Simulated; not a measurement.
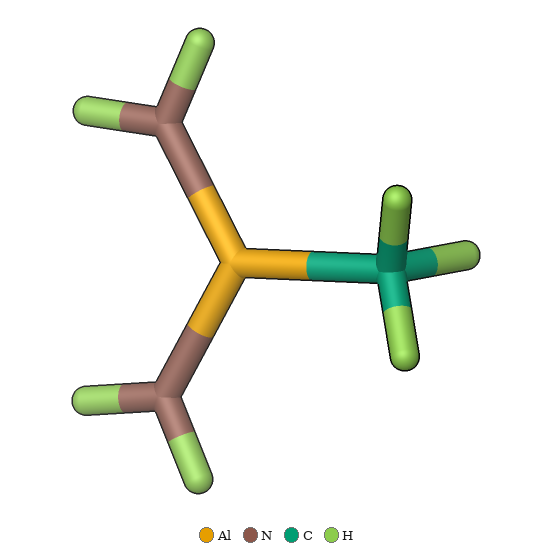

The picture shows a molecular structure as a stick model.

The geometry was computed by an optimisation with PBE0-D4/def2-TZVP.

Give the formula.

CH7AlN2, 11 atoms: 1 carbon, 7 hydrogen, 1 aluminium and 2 nitrogen.

Count the bonded pairs by element.

4 N–H, 3 C–H, 2 Al–N, 1 C–Al. Sticks follow a distance rule.

The parts below concern this one geometry. Atoms keep their numbers from picture to picture.

### Vibrations

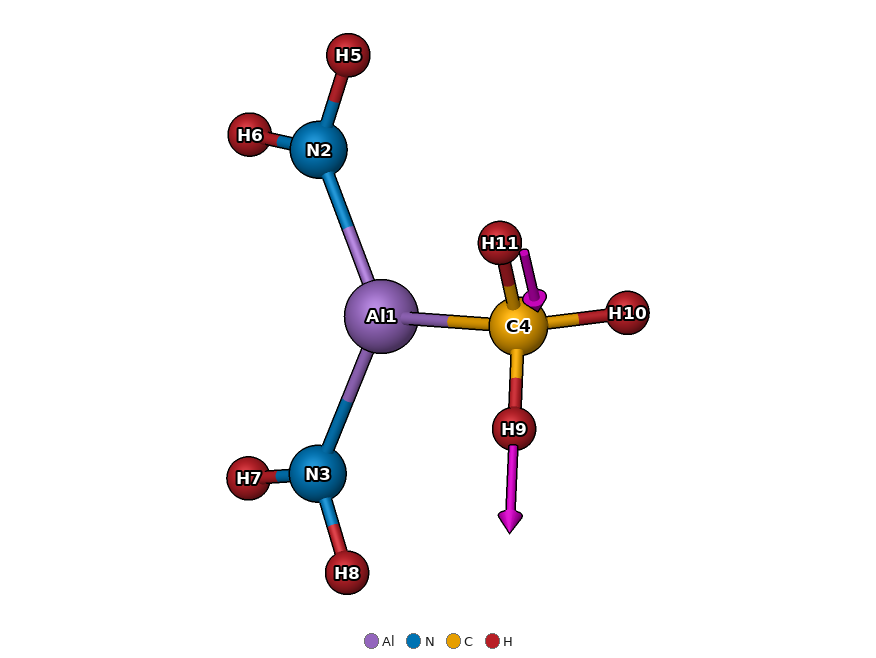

The arrows show one normal mode. Harmonic vibrations computed with RKS PBE0-D4/def2-TZVP at a stationary point of the same level.

What kind of motion is it?

Mostly out-of-phase stretching of 2 C–H bonds.

Estimate its harmonic wavenumber.

3126 cm⁻¹; it is mode 23 of 27 counted from the lowest.

### Electronic properties

Properties computed with RKS PBE0-D4/def2-TZVPP.

Computed properties:

- HOMO energy (Kohn–Sham orbital): −6.75 eV
- LUMO energy (Kohn–Sham orbital): 0.35 eV
- HOMO–LUMO gap: 7.09 eV
- dispersion correction: −14.2 kJ/mol

### Charges

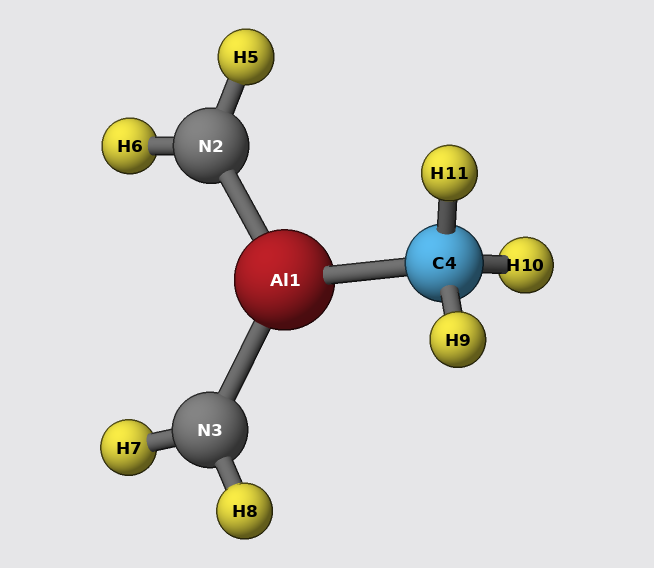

The questions are on Mulliken charges. Method: RKS PBE0-D4/def2-TZVP.

List the Mulliken charges.

```
atom  value (e)
 Al1       0.64
  N2      −0.67
  N3      −0.67
  C4      −0.62
  H5       0.23
  H6       0.23
  H7       0.23
  H8       0.23
  H9       0.14
 H10       0.14
 H11       0.14
```

Mulliken values depend strongly on the basis set and can even reverse the polarity of a bond.

Wall-clock times with 11 atoms in the input: PBE0-D4/def2-TZVPP, 6.5 s; PBE0-D4/def2-TZVP relaxation, 43 s; PBE0-D4/def2-TZVP vibrational analysis, 3.4 min. They ran on 4 threads of AMD EPYC. Launch command: `dft run in.yaml --threads 4 --pin off --events-out ev --progress --plain --max-ram 9574MiB`. The times give a sense of scale, and aren't a controlled comparison. The hosts were shared with other jobs. The program was a development build.
